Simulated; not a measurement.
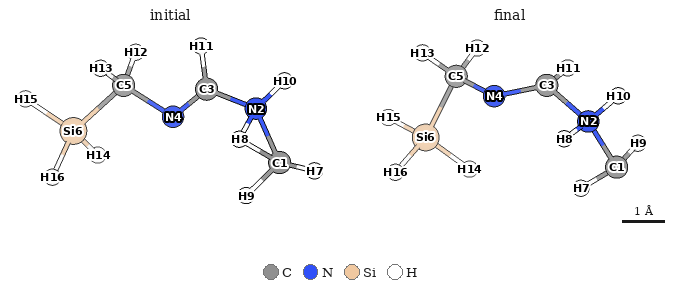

The structure of C$_{3}$H$_{10}$N$_{2}$Si before (left) and after (right) a relaxation, at one scale.

A ball-and-stick model, seen at a tilt.

The run was meant to prepare an end point of a later path (hydrogen shift) calculation, from a guessed geometry; whether the relaxed structure still is that end point isn't judged here.

These are results of RKS PBE/STO-3G, not measurements.

The input:
```yaml
crystal:
  periodic: [false, false, false]
  atoms:
    - { symbol: C, position_ang: [1.7117, -2.028, 0.8829] }
    - { symbol: "N", position_ang: [2.0124, -0.9217, -0.0412] }
    - { symbol: C, position_ang: [1.0591, -0.0109, -0.4858] }
    - { symbol: "N", position_ang: [-0.0127, 0.1577, 0.01] }
    - { symbol: C, position_ang: [-0.852, 1.2018, -0.6702] }
    - { symbol: Si, position_ang: [-2.5414, 1.381, 0.133] }
    - { symbol: H, position_ang: [2.5912, -2.5252, 1.1727] }
    - { symbol: H, position_ang: [2.06268, -0.59939, 0.94632] }
    - { symbol: H, position_ang: [1.1985, -1.5704, 1.8198] }
    - { symbol: H, position_ang: [2.7768, -1.1306, -0.6543] }
    - { symbol: H, position_ang: [1.4648, 0.5982, -1.2897] }
    - { symbol: H, position_ang: [-0.9571, 0.9847, -1.7] }
    - { symbol: H, position_ang: [-0.3782, 2.1942, -0.5813] }
    - { symbol: H, position_ang: [-3.3564, 0.1215, 0.0199] }
    - { symbol: H, position_ang: [-3.3108, 2.4239, -0.5482] }
    - { symbol: H, position_ang: [-2.4453, 1.7735, 1.5908] }
basis:
  gaussian: { orbitals: STO-3G }
hamiltonian:
  xc: pbe
relax:
  f_tol: 0.02
  max_steps: 50
output:
  orbitals: {}
```

Command:
```bash
dft run input.yaml --threads 1 --pin off --max-ram 2048MiB --backend cpu --events-out ev --progress --plain --runs-dir out
```

> Summarise the run.

The energy falls by 97.6 kcal/mol in 28 geometry steps. The largest force component goes from 11 to 0.011 eV/Å. H7 moves most after the best rigid fit: 2.19 Å. Largest moves by element: H 2.19 Å, N 1.10 Å, Si 0.39 Å, C 0.36 Å. Some distances before and after: C1–H8 1.472 → 2.163 Å, N2–C3 1.391 → 1.567 Å, C3–N4 1.193 → 1.327 Å, C1–H7 1.051 → 1.120 Å. Bond angles that change, for instance: C1–N2–H8 69.3° → 110.7°, H8–N2–H10 127.5° → 106.6°, N2–C3–N4 125.1° → 114.7°. Among other motions, groups turn about N4–C5 by about 65°.

Limits of the set-up: STO-3G is a minimal basis, so the numbers are rough.

Run time: the PBE/STO-3G relaxation behind this (16 atoms in its input) took 50 s on one thread of AMD EPYC 9R45 (Zen 5), with a peak memory of 0.14 GiB. The host was shared, so the time is rough. The program was a development build.
